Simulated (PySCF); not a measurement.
**GeH₂, SMILES `[GeH2]`: what the electrons do**

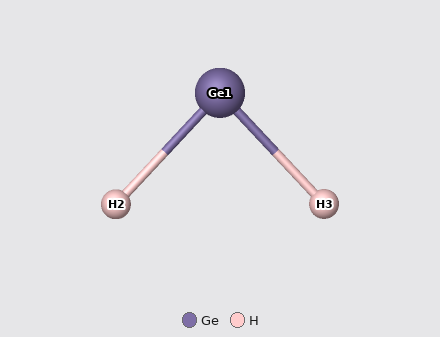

The molecule, with its atoms numbered as below. No frequency check shows the geometry to be a minimum.

Coordinates in Å:

```
Ge1     -0.0689    0.0001    0.0000
H2       1.1016   -1.1016    0.0000
H3       1.1037    1.0996    0.0000
```

## 1. Bonding charge

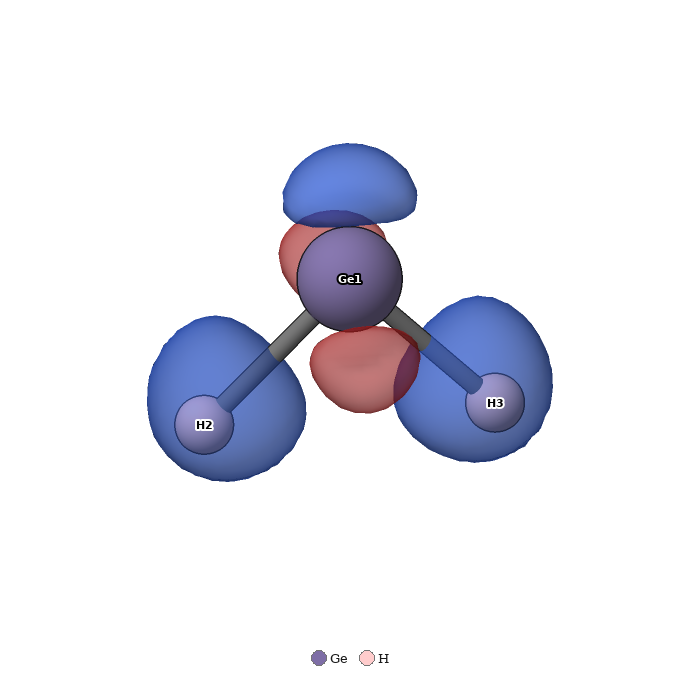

Deformation density (molecule less spherical, spin-averaged free atoms at the same positions), surfaces at ±0.11 e/Å³; blue: gain, red: loss.

Method: CAM-B3LYP/aug-cc-pVDZ; geometry: GFN2-xTB; program: PySCF.

How much density has each bond gained at its critical point, relative to the free atoms?

Answer. Ge1–H2 and Ge1–H3: +0.21 e/Å³ at the bond critical point (bond length 1.61 Å). In all, 0.8 electrons gather in the regions of gain relative to the promolecule.

## 2. Electrostatic potential

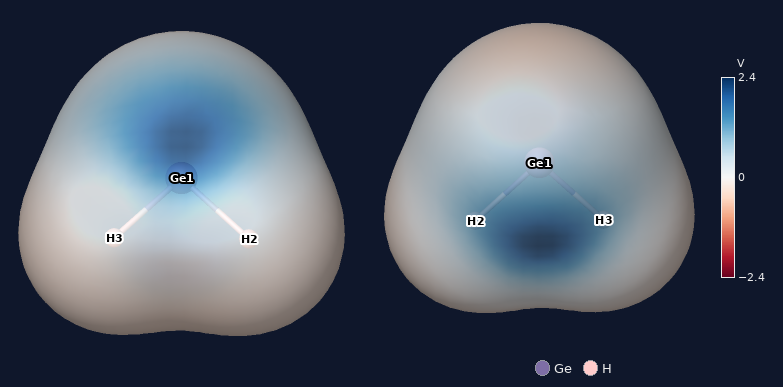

Electrostatic potential on the surface of electron density 0.001 a.u. (back view left, front view right).

Where are the extremes of the potential on the surface?

Answer. Highest: 2.39 V, 1.9 Å from Ge1, and at like points elsewhere. Lowest: −0.50 V, near H3 (1.79 Å) and H2 (1.91 Å), over Ge1 (2.7 Å). The surface is sampled at points, so like sites can differ by a few per cent and only the strongest of them is named.

## 3. Excited states

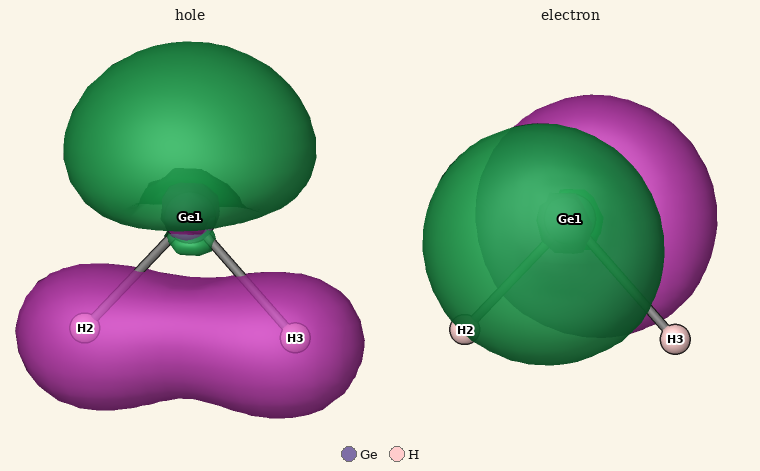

Leading natural transition orbital pair of S₁ (TDA singlet states); the surfaces enclose about 70 % of each orbital's density.

PySCF calculation, CAM-B3LYP/def2-SVP, gas phase; geometry: GFN2-xTB. Without diffuse functions Rydberg states are missing, so the states' numbers hold for this basis only.

Give its energy and the atoms that hole and electron lie on.

Answer. 2.65 eV (468 nm), f = 0.023; the leading pair carries 100 %; hole on Ge1 (70 %) and H2 and H3 (15 % each), electron on Ge1 (90 %) and H2 and H3 (5 % each); their centroids lie 0.0 Å apart. In canonical orbitals it is mainly HOMO → LUMO (99 %). The HOMO–LUMO gap is 6.33 eV.

Cost: of two timed runs behind this (inputs of 3 atoms), the shorter took 4.3 s of wall time and the longer 8.6 s, on one thread of AMD EPYC 7R43 (Zen 3). The hosts were shared with other jobs.
